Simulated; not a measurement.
# A field across 1T-CaBr₂ under 1T-PbCl₂

1T-CaBr₂ under 1T-PbCl₂ in a weak electric field along the normal (PBE-D3(BJ) in the unnamed code), with the atoms held in place. The curve is the change of the local field over that of the applied one, averaged over planes and then over 2.8 Å along z; ticks mark the 6 atomic layers.

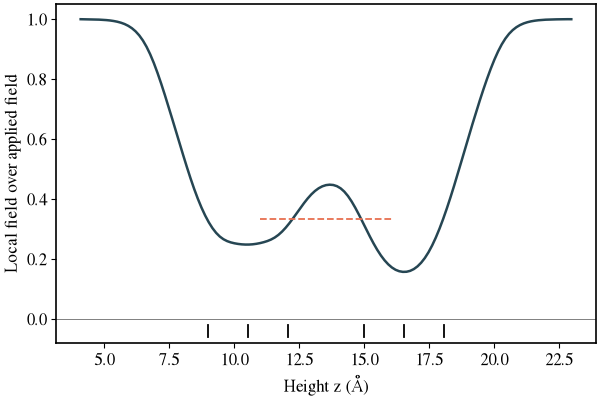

At the edges of the plot the field comes close to the applied one. In the middle it averages 0.33 of the applied field (dashed), whose inverse, about 3.0, is a rough figure for the permittivity of the interior across the layers, from the electrons alone since the atoms are held. Both sheets share one cell in the plane, so at least one of them is strained.

Unless a measurement is named, the values are calculated.

Wall times in the study that this comes from, which may hold more runs than are used here (unnamed code, PBE-D3(BJ), CaPbBr2Cl2, 6 atoms, k-mesh 12×12×1, cutoff 420 eV), all on 2 threads of Intel Xeon at 2.50GHz (Skylake/Cascade Lake), shared host:

| run | runs | wall time |
| --- | --- | --- |
| SCF, bands and DOS | 1 | 71 s |
| SCF and bands | 2 | 79 s each |
